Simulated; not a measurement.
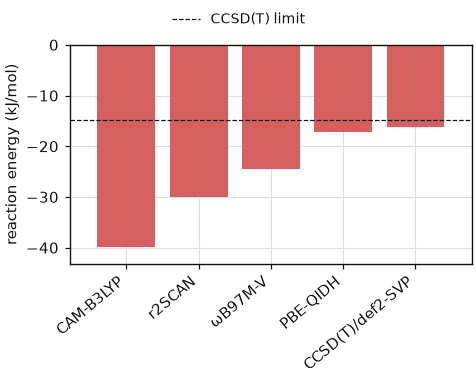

Electronic reaction energy of C₃H₉Sb (C[CH](C)[SbH2]) + H₂O (O) → SbH₃O ([OH][SbH2]) + C₃H₈ (CCC) (SMILES in brackets) at several levels (functionals in def2-TZVPP unless a basis is named), isolated molecules at PBE0-D4 triple-zeta geometries, minima by their frequencies, no zero-point or thermal terms. The line is frozen-core CCSD(T) at the basis limit (MP2 extrapolated from triple and quadruple zeta, plus CCSD(T) less MP2 in a smaller set). PBE-QIDH holds a correlation term that converges slowly with the basis, so part of the distance to the limit is basis error. No dispersion term is added to CAM-B3LYP, r2SCAN and PBE-QIDH. The distance of CCSD(T)/def2-SVP to the limit includes basis error. Core potentials past Kr.

### What range do the values span, the line included?

From −39.9 kJ/mol (CAM-B3LYP) to −14.8 kJ/mol (CCSD(T) limit).

### Which level comes closest to the line (CCSD(T) limit), and which misses most?

Closest CCSD(T)/def2-SVP (−16.1 kJ/mol), against −14.8 kJ/mol; farthest CAM-B3LYP (−39.9 kJ/mol).

Caveats: outer-core shells are correlated without core-valence functions, which makes the correlated values less sure; spin-orbit coupling is left out, and with Sb it can shift these values.
